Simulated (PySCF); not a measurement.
# C2H3Cl3 (1,1,2-trichloroethane) at HF/def2-TZVP (density fitting with def2-universal-jkfit)

What is the vertical singlet–triplet gap of C2H3Cl3 (1,1,2-trichloroethane) at HF/def2-TZVP (density fitting with def2-universal-jkfit)? The job is set up through a Python script.

The calculation is run with PySCF 2.14.0.

2 further runs of the same task are left out: 2 set aside as unsound or not needed.

### 1 The molecule

C2H3Cl3 has 8 atoms, charge 0, and is taken as a singlet. SMILES: `ClCC(Cl)Cl`. The shape is that of a GFN2-xTB optimisation. This is one conformer, not always the lowest.

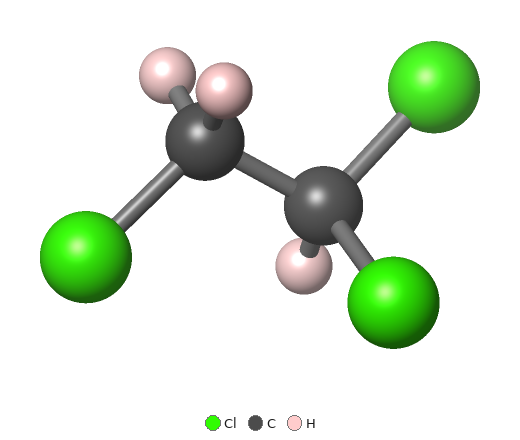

The structure, seen from a chosen angle (chlorine green, carbon dark grey, hydrogen pink).

### 2 The energy at HF/def2-TZVP (density fitting with def2-universal-jkfit)

The input, job.py:

```python
# 1,1,2-trichloroethane
from pyscf import gto

mol = gto.Mole()
mol.atom = '''
Cl    -1.647350    -1.057680     0.886610
C     -0.763990     0.209490     0.002410
C      0.690240    -0.188900    -0.135820
Cl     1.493080    -0.217700     1.448850
Cl     1.508910     0.984340    -1.196910
H     -1.223380     0.307770    -0.981890
H     -0.864280     1.140590     0.560600
H      0.806760    -1.177910    -0.583850
'''
mol.basis = 'def2-tzvp'
mol.verbose = 3
mol.spin = 0
mol.max_memory = 1860
mol.build()

myscf = mol.RHF()
myscf = myscf.density_fit(auxbasis='def2-universal-jkfit')
myscf.conv_tol = 1e-10
myscf.kernel()
if not myscf.converged:
    myscf = myscf.newton().run(myscf.mo_coeff, myscf.mo_occ)

etot = myscf.e_tot
print(f'total energy: {etot:.8f} hartree')
```

On the command line:

```
$ OMP_NUM_THREADS=1 python job.py
```

The log of the run:

```text
converged SCF energy = -1456.03863882384
total energy: -1456.03863882 hartree
```

It took 6 s on 1 thread of Arm Neoverse V1, shared host; peak memory 0.29 GiB.

### 3 The triplet, same level

The input, job.py:

```python
from pyscf import gto, scf

molecule = gto.Mole()
molecule.atom = '''
Cl    -1.647350    -1.057680     0.886610
C     -0.763990     0.209490     0.002410
C      0.690240    -0.188900    -0.135820
Cl     1.493080    -0.217700     1.448850
Cl     1.508910     0.984340    -1.196910
H     -1.223380     0.307770    -0.981890
H     -0.864280     1.140590     0.560600
H      0.806760    -1.177910    -0.583850
'''
molecule.basis = 'def2-tzvp'
molecule.verbose = 3
molecule.max_memory = 1860
molecule.charge = 0
molecule.spin = 2
molecule.build()

calc0 = scf.UHF(molecule)
calc0 = calc0.density_fit(auxbasis='def2-universal-jkfit')
calc0.conv_tol = 1e-10
calc0.kernel()
if not calc0.converged:
    calc0 = calc0.newton().run(calc0.mo_coeff, calc0.mo_occ)

energy = calc0.e_tot
print('E(%s) = %.9f' % ('HF', energy))
```

On the command line:

```
$ OMP_NUM_THREADS=1 python job.py
```

The log of the run:

```text
WARN: HOMO 0.0555891574344497 >= LUMO -0.331189607833711

WARN: HOMO -0.193741443064663 >= LUMO -0.264761436139661

WARN: HOMO -0.136420722619292 >= LUMO -0.193595055619134

WARN: HOMO -0.155675327245625 >= LUMO -0.17309940244423

SCF not converged.
SCF energy = -1455.74725475466 after 50 cycles  <S^2> = 2.0383181  2S+1 = 3.0254376
converged SCF energy = -1455.74725502025  <S^2> = 2.0382206  2S+1 = 3.0253731
E(HF) = -1455.747255020
```

Wall time 2.5 min (1 thread of Arm Neoverse V1, shared host); peak memory 0.33 GiB.

### 4 Summary of results

At HF/def2-TZVP (density fitting with def2-universal-jkfit):

| quantity | value |
| --- | --- |
| singlet: total energy | -1456.03864 Eh |
| singlet: dipole moment | 1.48 D |
| singlet: HOMO energy | -12.03 eV |
| singlet: LUMO energy | 3.69 eV |
| singlet: HOMO–LUMO gap | 15.71 eV |
| triplet: total energy | -1455.74726 Eh |
| triplet: dipole moment | 1.05 D |
| triplet: HOMO energy (highest over α and β) | -5.04 eV |
| triplet: LUMO energy (lowest over α and β) | -4.07 eV |
| triplet: ⟨S²⟩ | 2.038 |
| vertical energy of the triplet above the singlet | 7.929 eV |

In words: At this shape the triplet lies 7.93 eV (765 kJ/mol) above the singlet. Mulliken charges (singlet) run from -0.16 on Cl1 to +0.14 on H8; they depend strongly on the basis. Mulliken charges (triplet) run from -0.16 on Cl1 to +0.18 on H8.
